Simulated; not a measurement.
# The band structure of SnSe₂

A single layer of SnSe₂ with a hexagonal cell, 3.2 Å from its lowest to its highest nuclei; a = 3.870 Å in the plane. The plot shows bands taken from a PBE calculation by the program (a plane-wave cutoff of 420 eV and 12 × 12 × 1 k-points). Dots are the computed points. Zero is the top of the valence band.

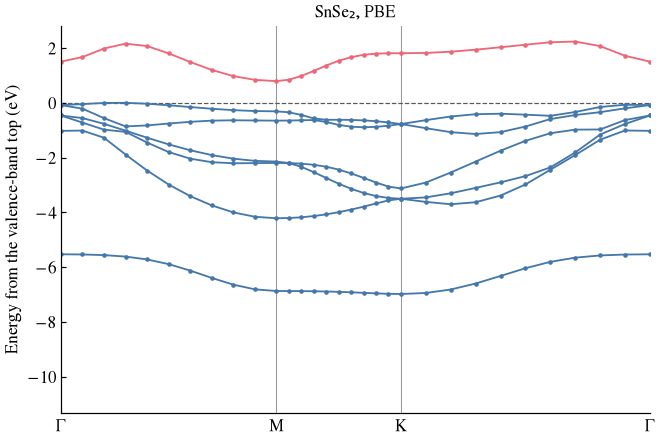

## Exercises

1. Where on the path is the highest filled state?
2. Where is the bottom of the conduction band?
3. Is the gap on this path direct, and how large is it?

## Answers

1. Between Γ and M (about 30 % of the way from Γ).
2. At M.
3. Indirect, 0.79 eV; the smallest vertical gap is 1.10 eV.

Spin–orbit coupling is left out.

The run (SCF and bands, PBE, SnSe2, 3 atoms, k-mesh 12×12×1, cutoff 420 eV) took 23 s on 12 threads of Intel Xeon 6975P-C (Granite Rapids), shared host.
